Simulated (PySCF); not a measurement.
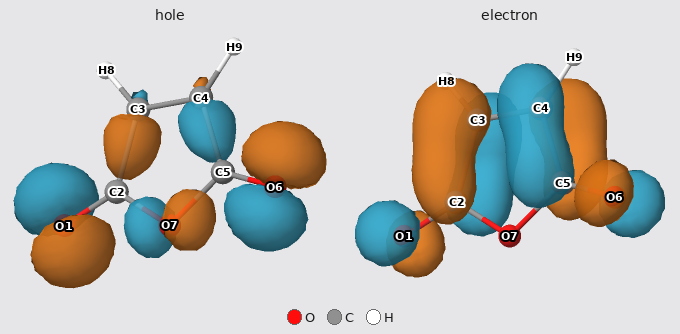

Figure. C$_{4}$H$_{2}$O$_{3}$, SMILES `O=C1C=CC(=O)O1`. Leading natural transition orbital pair of S₁ (TDA singlet states); the surfaces enclose about 78 % of each orbital's density.

PySCF calculation, B3LYP/6-31+G*, gas phase; geometry: GFN2-xTB. No frequency check shows the geometry to be a minimum.

Input

```python
import numpy as np
from pyscf import gto, scf, dft, tdscf
from pyscf.scf import atom_ks, atom_hf
from scipy.linalg import block_diag

def solve(mol, dm0=None, hcore=None):
    mf = (dft.UKS if mol.spin else dft.RKS)(mol, xc='b3lyp')
    mf.grids.level = 3
    mf = mf.density_fit(auxbasis='def2-universal-jkfit')
    mf.conv_tol, mf.max_cycle = 1e-8, 80
    if hcore is not None:
        mf.get_hcore = lambda *args: hcore
    mf.kernel(dm0)
    if not mf.converged:
        mf = mf.newton().run(mf.mo_coeff, mf.mo_occ, max_cycle=30)
    assert mf.converged, 'SCF not converged'
    return mf

mol = gto.M(atom='''
O      2.22906     0.60160     0.00000
C      1.12370     0.16422     0.00000
C      0.66464    -1.25505     0.00000
C     -0.66464    -1.25505     0.00000
C     -1.12370     0.16422     0.00000
O     -2.22906     0.60160     0.00000
O     -0.00001     0.95165     0.00000
H      1.35750    -2.07445     0.00000
H     -1.35749    -2.07446     0.00000
''', basis='6-31+g*', charge=0, spin=0, verbose=4)
mf = solve(mol)
td = mf.TDA()
td.nstates, td.singlet, td.conv_tol = 5, True, 1e-5
td.kernel()
td.analyze()
x, y = np.array([p[0] for p in td.xy]), np.array([p[1] + 0 * p[0] for p in td.xy])
f, mu = td.oscillator_strength(), td.transition_dipole()
nto = [td.get_nto(state=i + 1, verbose=4) for i in range(len(td.e))]
# spherically averaged free atoms, for the promolecule
atm = atom_ks.get_atm_nrks(mol, xc='b3lyp')
pro = block_diag(*[(atm[a[0]][2] * atm[a[0]][3]) @ atm[a[0]][2].T for a in mol._atom])
np.savez('result.npz', e=td.e, f=f, ok=td.converged, w=[n[0] for n in nto], nto=[n[1] for n in nto], x=x, y=y, c=mf.mo_coeff, occ=mf.mo_occ, eps=mf.mo_energy, pro=pro, mu=mu)
```

Launched as:

```sh
OMP_NUM_THREADS=1 python input.py
```

The run took 2.2 min on 1 thread of Intel(R) Xeon(R) Platinum 8488C (Sapphire Rapids), with other jobs on the host, peak memory 0.67 GiB.

> What kind of excitation is it, and where does it lie?

3.72 eV (333 nm), f = 0.000 (very weak), n → π*; the leading pair carries 99 %; hole on O1 and O6 (35 % each), O7 (9 %) and C2 and C5 (6 % each), electron on C3 and C4 (18 % each), O1 and O6 (15 % each) and C2 and C5 (14 % each); their centroids lie 0.7 Å apart. In canonical orbitals it is mainly HOMO → LUMO (99 %). The HOMO–LUMO gap is 5.07 eV.
